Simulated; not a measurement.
# Electrostatic potential of Ba/Cu(100)

A slab of Ba/Cu(100) between vacuum on both sides (PBE, 6 × 6 k-points in the plane). The curve is the electrostatic potential energy of an electron, averaged over planes parallel to the surface; zero is the Fermi level.

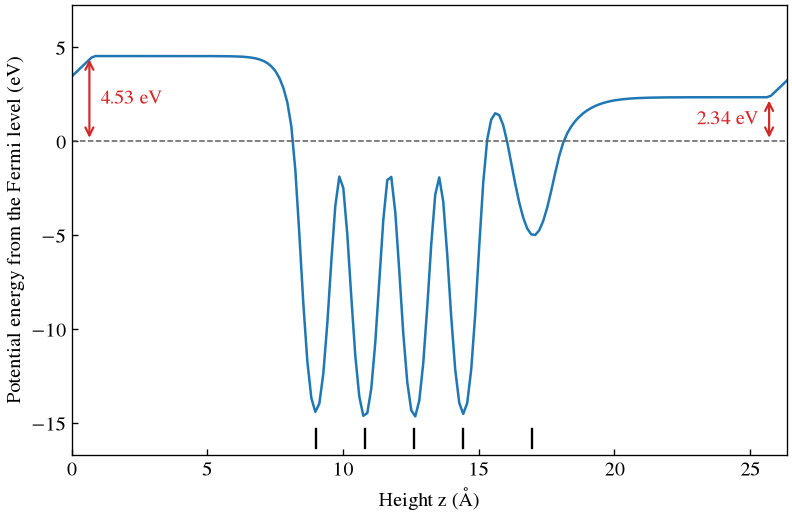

Away from the slab the potential is flat, and its height above the Fermi level is the work function: 2.34 eV on the upper face and 4.53 eV on the lower one. The difference of 2.19 eV is the step that the slab's dipole makes between its two sides. The kink at the cell's edge is the counter-step of the dipole correction. The ticks at the foot mark the five atomic layers, the adsorbate among them, 7.9 Å from the first to the last. There is one Ba atom to 26.1 Å² of surface. Ba sits on the upper face alone, in hollows; whether it would rather sit elsewhere isn't told here. The lower face is bare. Near the atoms the curve depends on how their cores are smoothed; only its flat parts count here. With so few layers the work function can still change by about a tenth of an eV as the slab grows.

Unless a measurement is named, the values are calculated.

Measured cost: 5 min on 4 threads of Arm Neoverse V2, shared host (relaxation of atoms and DOS, PBE, BaCu16, 17 atoms, k-mesh 6×6×1, cutoff 420 eV).
